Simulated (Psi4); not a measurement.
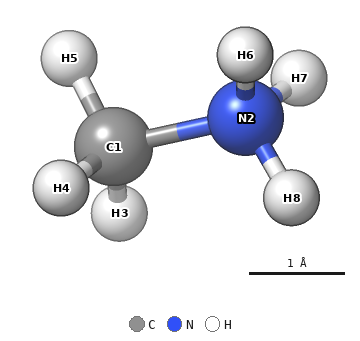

The input geometry (ball-and-stick view, seen at a tilt; atoms are numbered from 1 in the order of the input). Bond lengths as drawn: C–H 1.09 Å, C–N 1.50 Å and H–N 1.02 Å.

**Single-point calculation, with input and output: CH₆N (charge +1) (part 1 of 2)**

The run: single-point calculation of CH₆N, charge +1. Method and program: DLPNO-CCSD(T)/6-31G*, RHF (Psi4 1.11).

The geometry comes from this level: PBE0-D4/def2-TZVP.

## Input file (input.in)
```
memory 1.6 GB

molecule mol {
  1 1
  C     -0.225100     0.293000    -0.663400
  N      0.218700    -0.284600     0.644500
  H     -0.041000    -0.440800    -1.444600
  H     -1.286800     0.519400    -0.597800
  H      0.345600     1.199300    -0.851500
  H      0.065500     0.371300     1.413900
  H      1.214900    -0.515300     0.632300
  H     -0.291800    -1.142300     0.866700
  units angstrom
  symmetry c1
}

set {
  scf_type        df
  pno_convergence tight
  df_basis_mp2    def2-svp-ri
}

energy("dlpno-ccsd(t)/6-31G*")
print_variables()
```

Machine: 1 thread of Intel Xeon (Granite Rapids), 64 GiB of memory available, shared host.

Launched with:
```bash
psi4 -n 1 input.in input.out
```

## Log
```
Psi4 1.11 release

   => Loading Basis Set <=

    Name: 6-31G*
    Role: ORBITAL
    Keyword: BASIS

         ---------------------------------------------------------
                                   SCF
                              RHF Reference
                        1 Threads,   1525 MiB Core
         ---------------------------------------------------------

  ==> Geometry <==

    Molecular point group: c1
    Full point group: C1

    Geometry (in Angstrom), charge = 1, multiplicity = 1:

       Center              X                  Y                   Z               Mass
    ------------   -----------------  -----------------  -----------------  -----------------
         C           -0.236573388061     0.307906091458    -0.697201218520    12.000000000000
         N            0.207226611939    -0.269693908542     0.610698781480    14.003074004430
         H           -0.052473388061    -0.425893908542    -1.478401218520     1.007825032230
         H           -1.298273388061     0.534306091458    -0.631601218520     1.007825032230
         H            0.334126611939     1.214206091458    -0.885301218520     1.007825032230
         H            0.054026611939     0.386206091458     1.380098781480     1.007825032230
         H            1.203426611939    -0.500393908542     0.598498781480     1.007825032230
         H           -0.303273388061    -1.127393908542     0.832898781480     1.007825032230

  Running in c1 symmetry.

  Rotational constants: A =      2.83057  B =      0.67727  C =      0.67727 [cm^-1]
  Rotational constants: A =  84858.36042  B =  20304.17584  C =  20303.96197 [MHz]
  Nuclear repulsion =   47.967518291850354

  Charge       = 1
  Multiplicity = 1
  Electrons    = 18
  Nalpha       = 9
  Nbeta        = 9

  ==> Algorithm <==

  SCF Algorithm Type is DF.
  DIIS enabled.
  MOM disabled.
  Fractional occupation disabled.
  Guess Type is SAD.
  Energy threshold   = 1.00e-08
  Density threshold  = 1.00e-08
  Integral threshold = 1.00e-12

  ==> Primary Basis <==

  Basis Set: 6-31G*
    Blend: 6-31G*
    Number of shells: 24
    Number of basis functions: 42
    Number of Cartesian functions: 42
    Spherical Harmonics?: false
    Max angular momentum: 2

   => Loading Basis Set <=

    Name: (6-31G* AUX)
    Role: JKFIT
    Keyword: DF_BASIS_SCF

  ==> Integral Setup <==

  DFHelper Memory: AOs need 0.005 GiB; user supplied 1.118 GiB.
  SCF_SUBTYPE=INCORE selected. In-core MEM_DF algorithm will be used.
  Using in-core AOs.

  ==> MemDFJK: Density-Fitted J/K Matrices <==

    J tasked:                   Yes
    K tasked:                   Yes
    wK tasked:                   No
    Memory [MiB]:              1144
    Algorithm:                 Core
    Schwarz Cutoff:           1E-12
    Mask sparsity (%):       0.0000
    Fitting Condition:        1E-10

   => Auxiliary Basis Set <=

  Basis Set: (6-31G* AUX)
    Blend: CC-PVDZ-JKFIT
    Number of shells: 102
    Number of basis functions: 312
    Number of Cartesian functions: 312
    Spherical Harmonics?: false
    Max angular momentum: 3

  Minimum eigenvalue in the overlap matrix is 9.0705860886E-03.
  Reciprocal condition number of the overlap matrix is 1.3889017715E-03.
    Using symmetric orthogonalization.

  ==> Pre-Iterations <==

  SCF Guess: Superposition of Atomic Densities via on-the-fly atomic UHF (no occupation information).

   -------------------------
    Irrep   Nso     Nmo
   -------------------------
     A         42      42
   -------------------------
    Total      42      42
   -------------------------

  ==> Iterations <==

                           Total Energy        Delta E     RMS |[F,P]|

   @DF-RHF iter SAD:   -95.41323821734359   -9.54132e+01   0.00000e+00
   @DF-RHF iter   1:   -95.52526321956627   -1.12025e-01   6.08056e-03 ADIIS/DIIS
   @DF-RHF iter   2:   -95.56966346055174   -4.44002e-02   1.55286e-03 ADIIS/DIIS
   @DF-RHF iter   3:   -95.57262790422743   -2.96444e-03   4.93818e-04 ADIIS/DIIS
   @DF-RHF iter   4:   -95.57291032903802   -2.82425e-04   9.24321e-05 DIIS
   @DF-RHF iter   5:   -95.57292431935400   -1.39903e-05   1.72022e-05 DIIS
   @DF-RHF iter   6:   -95.57292492418085   -6.04827e-07   4.52524e-06 DIIS
   @DF-RHF iter   7:   -95.57292494762180   -2.34409e-08   1.51399e-06 DIIS
   @DF-RHF iter   8:   -95.57292495098098   -3.35918e-09   1.72025e-07 DIIS
   @DF-RHF iter   9:   -95.57292495103260   -5.16280e-11   2.13733e-08 DIIS
   @DF-RHF iter  10:   -95.57292495103331   -7.10543e-13   3.14179e-09 DIIS
  Energy and wave function converged.

  ==> Post-Iterations <==

    Orbital Energies [Eh]
    ---------------------

    Doubly Occupied:

       1A    -15.921130     2A    -11.493432     3A     -1.534334
       4A     -1.179791     5A     -0.992986     6A     -0.992953
       7A     -0.871902     8A     -0.783506     9A     -0.783445

    Virtual:

      10A     -0.042678    11A      0.042457    12A      0.042475
      13A      0.072441    14A      0.113543    15A      0.113581
      16A      0.133485    17A      0.506766    18A      0.509511
      19A      0.509529    20A      0.674265    21A      0.674307
      22A      0.719274    23A      0.885567    24A      0.885606
      25A      0.899741    26A      0.952038    27A      0.952132
      28A      1.002920    29A      1.067299    30A      1.475744
      31A      1.475797    32A      1.567422    33A      2.017191
      34A      2.052736    35A      2.052801    36A      2.367397
      37A      2.367469    38A      2.421988    39A      2.422065
      40A      2.676887    41A      3.915571    42A      4.423060

    Final Occupation by Irrep:
              A
    DOCC [     9 ]
    NA   [     9 ]
    NB   [     9 ]

  @DF-RHF Final Energy:   -95.57292495103331

   => Energetics <=

    Nuclear Repulsion Energy =             47.9675182918503538
    One-Electron Energy =                -217.9739281697703461
    Two-Electron Energy =                  74.4334849268866776
    Total Energy =                        -95.5729249510333148

Computation Completed

Properties will be evaluated at   0.000000,   0.000000,   0.000000 [a0]

Properties computed using the SCF density matrix

 Multipole Moments:

 ------------------------------------------------------------------------------------
     Multipole            Electronic (a.u.)      Nuclear  (a.u.)        Total (a.u.)
 ------------------------------------------------------------------------------------

 L = 1.  Multiply by 2.5417464519 to convert [e a0] to [Debye]
 Dipole X            :          0.3193560           -0.0591378            0.2602182
 Dipole Y            :         -0.4153356            0.0767526           -0.3385830
 Dipole Z            :          0.9407447           -0.1740875            0.7666572
 Magnitude           :                                                    0.8775621

 ------------------------------------------------------------------------------------

	total time  =          1 seconds =       0.02 minutes

  //>>>>>>>>>>>>>>>>>>>>>>>>>>>>>>>>>>>//
  //           DLPNO-CCSD(T)           //
  //<<<<<<<<<<<<<<<<<<<<<<<<<<<<<<<<<<<//

   => Loading Basis Set <=

    Name: (6-31G* AUX)
    Role: RIFIT
    Keyword: DF_BASIS_CC

   --------------------------------------------
                    DLPNO-CCSD
   --------------------------------------------

  DLPNO convergence set to TIGHT.

  Detailed DLPNO thresholds and cutoffs:
    T_CUT_PNO        = 1.0000e-07
    T_DIAG_SCALE     = 3.0000e-02
    T_CORE_SCALE     = 1.0000e-02
    T_CUT_TRACE      = 9.9900e-01
    T_CUT_ENERGY     = 9.9700e-01
    T_CUT_PAIRS      = 1.0000e-05
    T_CUT_PAIRS_MP2  = 1.0000e-06
    T_CUT_PRE        = 1.0000e-07
    T_CUT_DO_PRE     = 3.0000e-02
    T_CUT_MKN        = 1.0000e-03
    T_CUT_PNO_MP2    = 1.0000e-09
    T_CUT_TRACE_MP2  = 9.9990e-01
    T_CUT_ENERGY_MP2 = 9.9900e-01
    T_CUT_DO         = 5.0000e-03
    T_CUT_DO_IJ      = 1.0000e-05
    T_CUT_DO_UV      = 1.0000e-05
    T_CUT_CLMO       = 1.0000e-04
    T_CUT_CPAO       = 1.0000e-04
    S_CUT            = 1.0000e-08
    F_CUT            = 1.0000e-05
    INTS_TOL (AO)    = 1.0000e-10
    MIN_PNOS         =      5

  ==> Basis Set Information <==

   ----------------------------------------------
      NBF   NFRZC   NACT   NDOCC   NVIR   NAUX
   ----------------------------------------------
       42      0      9       9      33    196
   ----------------------------------------------

  ==> Boys Localizer <==

    Convergence =   1.000E-12
    Maxiter     =        1000

    Iteration                   Metric       Residual
    @Boys    0   1.4168441784343038E+01              -
    @Boys    1   2.9786779161226150E+01   1.102333E+00
    @Boys    2   3.1793474291917672E+01   6.736865E-02
    @Boys    3   3.1849462096352386E+01   1.760984E-03
    @Boys    4   3.1849579349292824E+01   3.681473E-06
    @Boys    5   3.1849580635709703E+01   4.039039E-08
    @Boys    6   3.1849580651017249E+01   4.806200E-10
    @Boys    7   3.1849580651516114E+01   1.566316E-11
    @Boys    8   3.1849580651526221E+01   3.173502E-13

    Boys Localizer converged.

  ==> Crude Prescreening (Determines Semicanonical-MP2 Pairs) <==

    T_CUT_MKN set to 1.000e-01
    T_CUT_DO  set to 1.000e-02

  ==> Forming Local MO Domains <==

    Auxiliary BFs per Local MO:
      Average =   71 AUX BFs (1 atoms)
      Min     =   56 AUX BFs (1 atoms)
      Max     =  112 AUX BFs (2 atoms)

    Projected AOs per Local MO:
      Average =   42 PAOs (8 atoms)
      Min     =   42 PAOs (8 atoms)
      Max     =   42 PAOs (8 atoms)

    Local MOs per Local MO:
      Average =    9 LMOs
      Min     =    9 LMOs
      Max     =    9 LMOs

    Screened 0 of 81 LMO pairs (0.00 %)
             0 pairs met overlap criteria
             9 pairs met energy criteria

    Screened LMO pair energy =  0.000000000000

  ==> Merging LMO Domains into LMO Pair Domains <==

    Auxiliary BFs per Local MO pair:
      Average =  107 AUX BFs (2 atoms)
      Min     =   56 AUX BFs (1 atoms)
      Max     =  140 AUX BFs (4 atoms)

    Local MOs per Local MO pair:
      Average =    9 LMOs
      Min     =    9 LMOs
      Max     =    9 LMOs

    Projected AOs per Local MO pair:
      Average =   42 PAOs (8 atoms)
      Min     =   42 PAOs (8 atoms)
      Max     =   42 PAOs (8 atoms)

  ==> Transforming 3-Index Integrals to LMO/PAO basis <==

  ==> Initial semi-canonical MP2 prescreening of pairs <==

  ==> Semi-Canonical MP2 Pair Prescreening <==

    Eliminated Pairs (SC-LMP2)         = 2
    Surviving Pairs                    = 79
    Surviving Pairs / Non-dipole Pairs = (97.53 %)
    Eliminated Pair dE                 = -0.000000358037

  ==> Refined Prescreening (Determines Strong and Weak Pairs) <==

    T_CUT_MKN reset to 1.000e-03
    T_CUT_DO  reset to 5.000e-03

  ==> Forming Local MO Domains <==

    Auxiliary BFs per Local MO:
      Average =  143 AUX BFs (4 atoms)
      Min     =   56 AUX BFs (1 atoms)
      Max     =  196 AUX BFs (8 atoms)

    Projected AOs per Local MO:
      Average =   42 PAOs (8 atoms)
      Min     =   42 PAOs (8 atoms)
      Max     =   42 PAOs (8 atoms)

    Local MOs per Local MO:
      Average =    8 LMOs
      Min     =    8 LMOs
      Max     =    9 LMOs

  ==> Merging LMO Domains into LMO Pair Domains <==

    Auxiliary BFs per Local MO pair:
      Average =  176 AUX BFs (6 atoms)
      Min     =   56 AUX BFs (1 atoms)
      Max     =  196 AUX BFs (8 atoms)

    Local MOs per Local MO pair:
      Average =    8 LMOs
      Min     =    8 LMOs
      Max     =    9 LMOs

    Projected AOs per Local MO pair:
      Average =   42 PAOs (8 atoms)
      Min     =   42 PAOs (8 atoms)
      Max     =   42 PAOs (8 atoms)

    Coefficient sparsity in AO -> LMO transform:   0.00 %
    Coefficient sparsity in AO -> PAO transform:   0.00 %
    Coefficient sparsity in combined transforms:   0.00 %

    Storing transformed LMO/LMO, LMO/PAO, and PAO/PAO integrals in sparse format.
    Required memory: 0.003 GiB (0.00 % reduction from dense format)

  ==> Transforming 3-Index Integrals to LMO/PAO basis <==

  ==> Determining Strong and Weak Pairs (Refined Prescreening Step) <==

  ==> Forming Pair Natural Orbitals (for LMP2) <==

    Natural Orbitals per Local MO pair:
      Avg:  30 NOs
      Min:  18 NOs
      Max:  33 NOs

      Avg Occ Number Tol: 2.106e-09
      Min Occ Number Tol: 3.009e-13
      Max Occ Number Tol: 1.037e-08
```

The Psi4 run behind this (8 atoms in its input) took 8.1 s (wall time) on one thread of Intel Xeon 6975P-C (Granite Rapids). The machine was shared with other jobs, which can slow a run.
